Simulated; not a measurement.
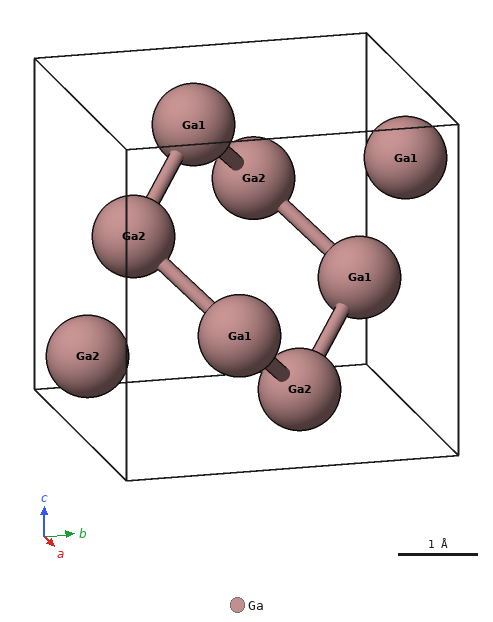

Fig. 1: The structure (ball-and-stick view of the cell 4 times as large as that of the calculation, set on its symmetry axes, seen slightly off an axis; atoms are numbered from 1 in the order of the input). An atom can appear more than once, as a periodic image. Near neighbours in the periodic cell (some may lie outside the picture): Ga has 4 Ga at 1.91 Å.

# Ga: single-point calculation

- system: Ga (2 atoms in the cell)
- method: DFT, pbe96, all-electron LAPW

**Input**
```yaml
crystal:
  lattice:
    - [0.0, 2.2071979905, 2.2071979905]
    - [2.2071979905, 0.0, 2.2071979905]
    - [2.2071979905, 2.2071979905, 0.0]
  atoms:
    - { symbol: Ga, position: [-0.125, -0.125, -0.125] }
    - { symbol: Ga, position: [0.125, 0.125, 0.125] }
kpoints:
  mp_grid: { grid: [13, 13, 13] }
  band_path:
    path:
      - [0.0, 0.0, 0.0]
      - [0.5, 0.0, 0.5]
      - [0.625, 0.25, 0.625]
      - [0.375, 0.375, 0.75]
      - [0.0, 0.0, 0.0]
      - [0.5, 0.5, 0.5]
      - [0.5, 0.25, 0.75]
      - [0.5, 0.0, 0.5]
    npoints: 8
scf:
  occupations: { method: fermi_dirac, width: 0.08 }
  max_iter: 75
hamiltonian:
  xc: pbe96
  pseudopotentials: { kind: all_electron, lapw: { basis_error: 0.001 } }
output:
  forces: true
  stress: true
  eigenvalues: true
  populations: true
```

Hardware: 1 thread of Arm Neoverse V2, 112 GiB of memory available, shared host.

Launched with:
```bash
dft run input.yaml --threads 1 --pin off --max-ram 2048MiB --backend cpu --events-out ev --progress --plain --runs-dir out
```

**The program's output**
```
Error: YAML parse error: error: line 26 column 7: hamiltonian.xc: unknown variant `pbe96`, expected one of `lda`, `lda-pw`, `pw92`, `pbe`, `pbesol`, `rpbe`, `revpbe`, `blyp`, `pbe0`, `revpbe0`, `b3lyp`, `b3lyp5`, `hse06`, `wpbeh`, `hiss`, `lc_wpbe`, `cam_b3lyp`, `hf`, `r2scan`, `r2scanh`, `r2scan0`, `r2scan50`
  --> <input>:26:7
   |
24 |   max_iter: 75
25 | hamiltonian:
26 |   xc: pbe96
   |       ^ hamiltonian.xc: unknown variant `pbe96`, expected one of `lda`, `lda-pw`, `pw92`, `pbe`, `pbesol`, `rpbe`, `revpbe`, `blyp`, `pbe0`, `revpbe0`, `b3lyp`, `b3lyp5`, `hse06`, `wpbeh`, `hiss`, `lc_wpbe`, `cam_b3lyp`, `hf`, `r2scan`, `r2scanh`, `r2scan0`, `r2scan50`
27 |   pseudopotentials: { kind: all_electron, lapw: { basis_error: 0.001 } …
28 | output:
   |
```

**Outcome**

| quantity | value |
| --- | --- |
| outcome | refused by the program |
| space group (tolerance 0.01 Å) | Fd-3m (227) |

The input was spoiled on purpose: an unknown functional (`hamiltonian.xc`). The program refused the input: “YAML parse error: error: line 26 column 7: hamiltonian.xc: unknown variant `pbe96`, expected one of `lda`, `lda-pw`, `pw92`, `pbe`, `pbesol`, `rpbe`, `revpbe`, `blyp`, `pbe0`, `revpbe0`, `b3lyp`, `b3lyp5`, `hse06`, `wpbeh`, `hiss`, `lc_wpbe`, `cam_b3lyp`, `hf`, `r2scan`, `r2scanh`, `r2scan0`, `r2scan50` --> …”

Cost: the run behind this (2 atoms in its input) lasted 0.03 s of wall time on one thread of Arm Neoverse V2. The machine was shared, so the time is rough. The program was a development build.
